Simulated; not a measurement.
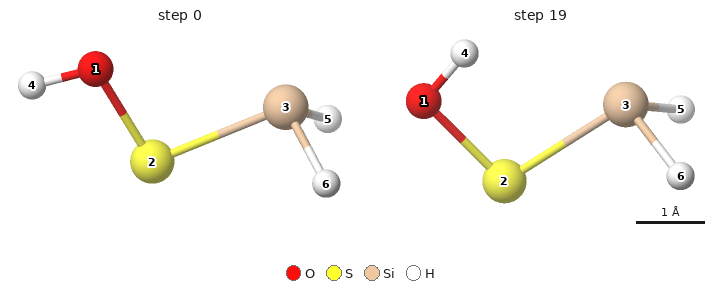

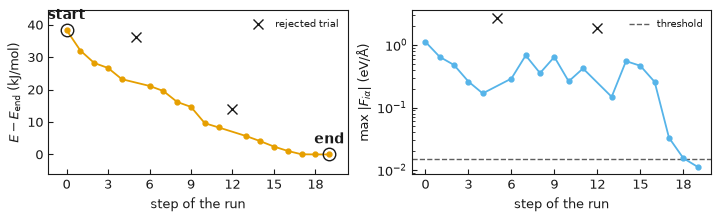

First and last geometry of a relaxation of SiH3SO (charge −1), with the history of the run. A ball-and-stick model, seen from a free direction.

The run was meant to prepare an end point of a later path (torsion) calculation, from a guessed geometry; whether the relaxed structure still is that end point isn't judged here.

All numbers below come from RKS PBE-D4/def2-TZVP. Settings: no spin polarisation; force threshold 0.015 eV/Å; at most 40 steps.

**Read the history and describe the run.**

It converged. H4 moves most after the best rigid fit: 1.19 Å. Largest moves by element: H 1.19 Å, O 0.71 Å, S 0.33 Å, Si 0.30 Å. Among the contacts that change: Si3–H5 1.480 → 1.541 Å, O1–S2 1.736 → 1.767 Å, S2–Si3 2.171 → 2.194 Å, O1–H4 0.977 → 0.987 Å. Among the angles between lasting bonds that change: H5–Si3–H6 100.9° → 96.5°, S2–O1–H4 103.0° → 99.6°, O1–S2–Si3 94.6° → 97.7°. Among other motions, groups turn about O1–S2 by about 180°. After 17 accepted moves (19 points after the start) the energy has fallen by 38.4 kJ/mol. The largest force component goes from 1.1 to 0.011 eV/Å. The line search rejected the trial steps at points 5, 12 of the run, counted from 0. Cost: 28 s on 2 threads of Intel(R) Xeon(R) Platinum 8488C (Sapphire Rapids), on a shared host, peak memory 0.21 GiB.

Limits of the set-up: the basis has no diffuse functions, which an anion needs.
